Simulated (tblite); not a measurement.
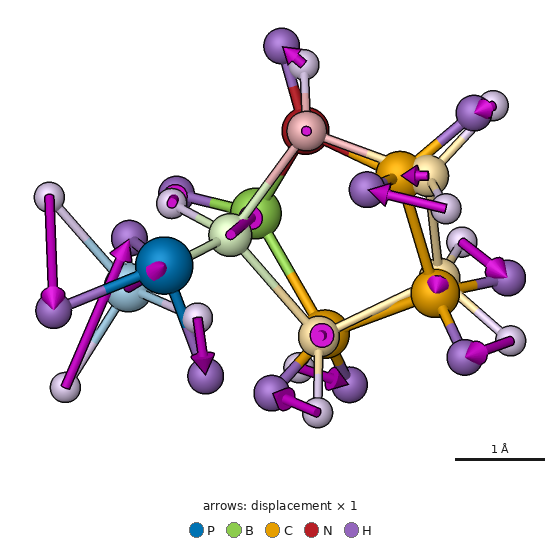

A relaxation of C3H11BNP. The starting structure is drawn faded, the final one solid; purple arrows show the displacements, at their true length. The two geometries are superimposed by the best rigid fit.

Style: ball-and-stick. Shown at a tilt.

Computed with tblite 0.8.0, GFN2-xTB geometry optimisation, gas phase. 

### Atoms of which element are displaced furthest, and by how much?

Hydrogen: up to 1.89 Å, against 1.38 Å for phosphorus.

### What happened in the run?

After 210 geometry steps the energy has fallen by 1.354 eV. The atom that moves furthest after the best rigid fit is an H atom (1.89 Å). By element the largest moves are H 1.89 Å, P 1.38 Å, B 1.23 Å, N 0.85 Å, C 0.49 Å. Near-neighbour distances that change, for instance: B–P 1.912 → 4.058 Å, B–N 1.547 → 1.377 Å, H–N 1.038 → 1.008 Å, C–H 1.118 → 1.089 Å. Bonds break: B–P (1.91 → 4.06 Å). Among the angles between lasting bonds that change: B–N–H 107.5° → 129.0°, C–B–H 110.9° → 129.5°, H–P–H 109.7° → 92.2°.

Time and hardware: the GFN2-xTB geometry optimisation behind this (17 atoms in its input) needed 3.9 s of wall time on one thread of Intel Xeon at 2.5 GHz, with a peak memory of 0.18 GiB. The host was shared with other jobs.
